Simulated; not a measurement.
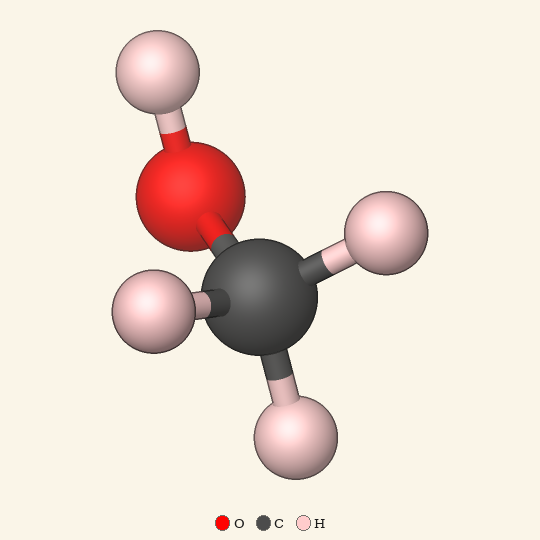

Ball-and-stick drawing of a structure. Every bond is drawn as one stick, whatever its order.

Count the atoms of each element.

CH4O, 6 atoms: 1 carbon, 4 hydrogen and 1 oxygen.

What is the point group of this geometry?

Cs.

The parts below concern this one geometry. Atoms keep their numbers from picture to picture. The geometry was computed by an optimisation with PBE0-D4/def2-TZVP.

### Shape

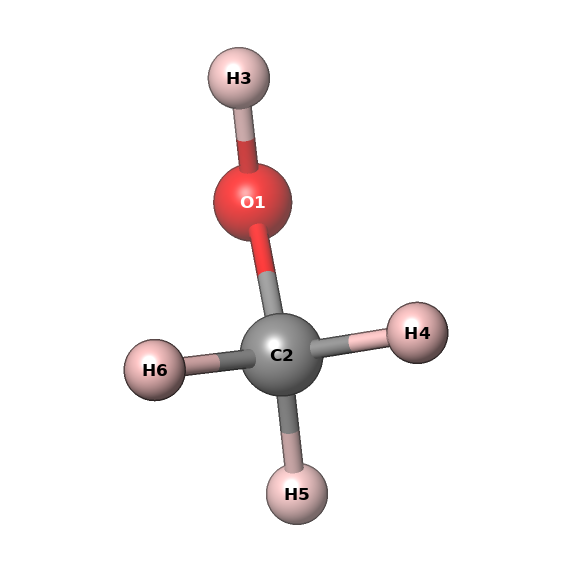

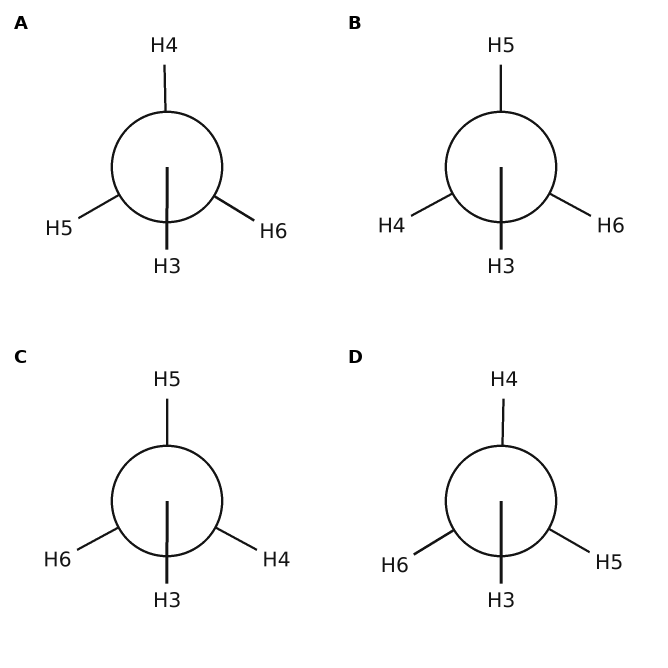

Distant atoms are faded towards the background colour. Bonds that would overlap in a projection are set slightly apart.

Which Newman projection shows the view along O1–C2, with O1 in front?

C. The torsion angle H3–O1–C2–H4 is −61°, synclinal (gauche).

### Dipole moment

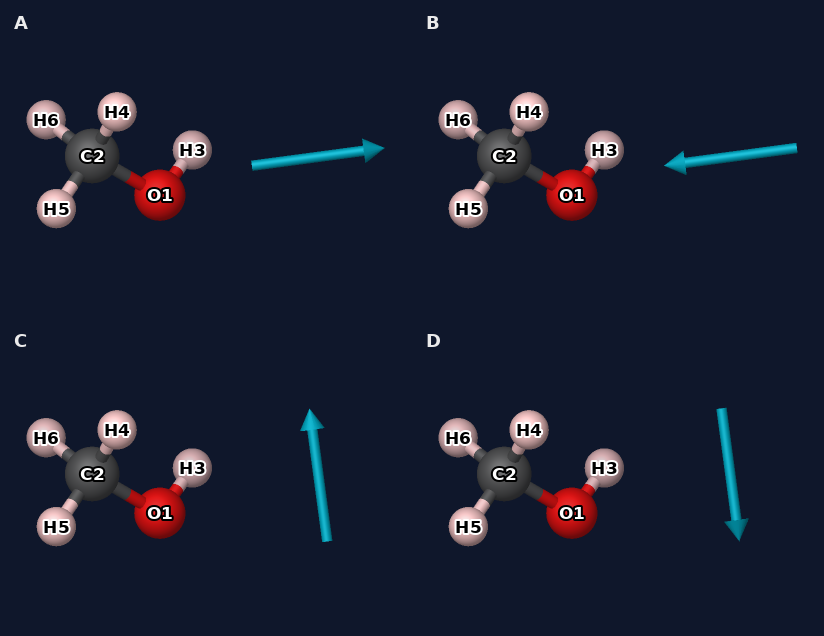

The same molecule four times, each with an arrow. Properties computed with RKS PBE0-D4/def2-TZVP.

Which arrow points along the dipole moment, from the negative to the positive end?

C. The dipole moment is 1.67 D; it points from the side of O1, H5 to the side of H4, H6 (the outermost atoms at the two ends).

### Thermal motion

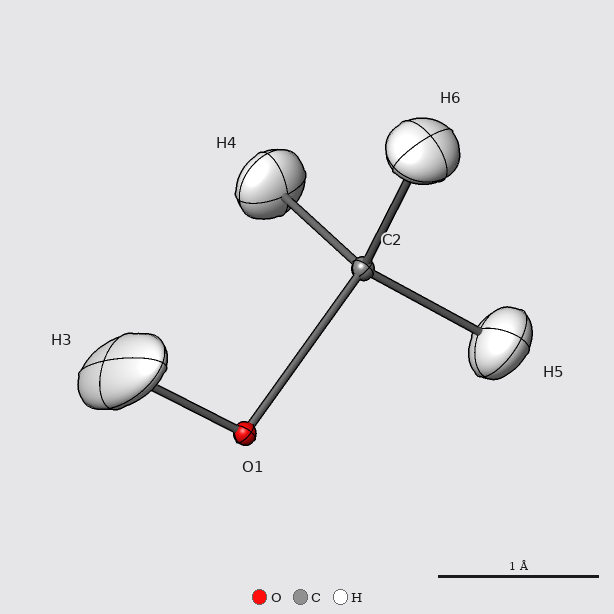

Displacement ellipsoids at the 50 % level, enlarged 1.5 times, from the internal vibrations of the free molecule (harmonic, no overall translation or rotation; no half-axis is drawn under 0.075 Å). Vibrations computed with RKS PBE0-D4/def2-TZVP. Temperature: 0 K (zero-point motion alone).

Give the displacement parameters, one line for each set of equivalent atoms.

```csv
atom,U_eq (Å²),rms amplitudes (Å)
O1,0.00027,"0.009, 0.016, 0.022"
C2,0.00044,"0.017, 0.017, 0.027"
H3,0.0189,"0.064, 0.111, 0.201"
"H4, H6",0.0088,"0.072, 0.098, 0.108"
H5,0.0092,"0.072, 0.105, 0.107"
```

### Charges

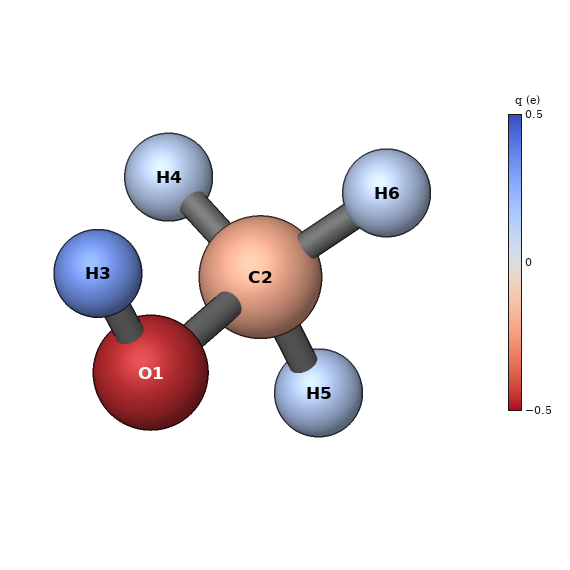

Atoms are coloured by their Mulliken charges. Level of theory: RKS PBE0-D4/def2-TZVP.

Which atom carries the highest charge (most positive or least negative)?

H3 (0.31 e).

And the lowest?

O1 (−0.46 e).

List the Mulliken charges.

```json
{"atom": "O1", "value (e)": "−0.46"}
{"atom": "C2", "value (e)": "−0.19"}
{"atom": "H3", "value (e)": "0.31"}
{"atom": "H4", "value (e)": "0.11"}
{"atom": "H5", "value (e)": "0.13"}
{"atom": "H6", "value (e)": "0.11"}
```

Mulliken values depend strongly on the basis set and can even reverse the polarity of a bond.

Wall-clock times with 6 atoms in the input: PBE0-D4/def2-TZVP relaxation, 6 s; PBE0-D4/def2-TZVP vibrational analysis, 21 s. They ran on 4 threads of Intel Xeon at 2.5 GHz. Launch command: `dft run in.yaml --threads 4 --pin off --events-out ev --progress --plain --max-ram 9574MiB`. Each time covers all that its run computed. The hosts were shared with other jobs. The program was a development build.
